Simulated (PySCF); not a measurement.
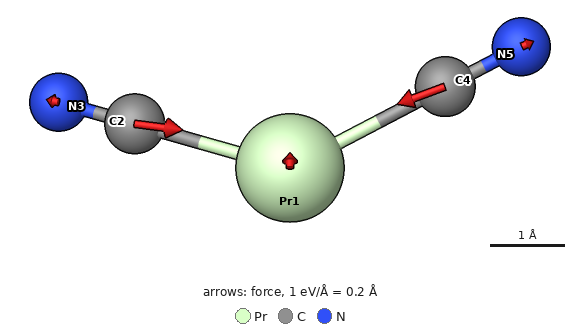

Starting geometry of PrC2N2 (charge +2) with the computed forces as red arrows. The picture is a ball-and-stick view, seen at a tilt.

Method: PySCF, RKS PBE0, Pr lcecp-2-SVP with ECP47, C def2-SVP, N def2-SVP; non-relativistic Hamiltonian with scalar-relativistic core potentials; density fitting.

The input:
```
mol = gto.M(atom='''
Pr     0.00000     0.00000    -0.33249
C      2.18080    -0.00000     0.64351
N      3.24880    -0.00000     1.12141
C     -2.18080     0.00000     0.64351
N     -3.24880     0.00000     1.12141''',
    basis={'Pr': 'lcecp-2-SVP', 'C': 'def2-SVP', 'N': 'def2-SVP'},
    ecp={'Pr': 'lcecp-2-SVP'},
    charge=2, spin=0)
mf = dft.RKS(mol, xc='PBE0')
mf.grids.atom_grid = (50, 194)  # f atoms: at least (60, 302), unpruned
mf = mf.density_fit()  # Pr AutoAux, C def2-universal-JKFIT, N def2-universal-JKFIT
mf.conv_tol = 1e-08; mf.max_cycle = 55
mf.kernel(dm0)
# quasi-Newton relaxation in Cartesian coordinates to a largest gradient under 0.00045 Eh/bohr, steps kept in the point group
```

Command:
```bash
OMP_NUM_THREADS=2 python run.py
```

What follows when this structure is relaxed?

Answer. It isn't relaxed: the largest force vector, on C atoms, is 3.60 eV/Å. The final displacements have little in common with the starting forces (cosine between the two patterns 0.25). The energy falls by 21.2 kcal/mol in 14 geometry steps. The largest force component goes from 3.5 to 0.00083 eV/Å. The largest moves after the best rigid fit, 0.81 Å, are those of N3 and N5. By element the largest moves are N 0.81 Å, C 0.55 Å, Pr 0.51 Å. Among the contacts that change: Pr1–C2 2.389 → 2.183 Å, C2–N3 1.170 → 1.180 Å. Bond angles that change, for instance: C2–Pr1–C4 131.8° → 96.7°.

Run time: the PySCF run behind this (5 atoms in its input) took 81 s on 2 threads of Arm Neoverse V1. The host was shared, so the time is rough.
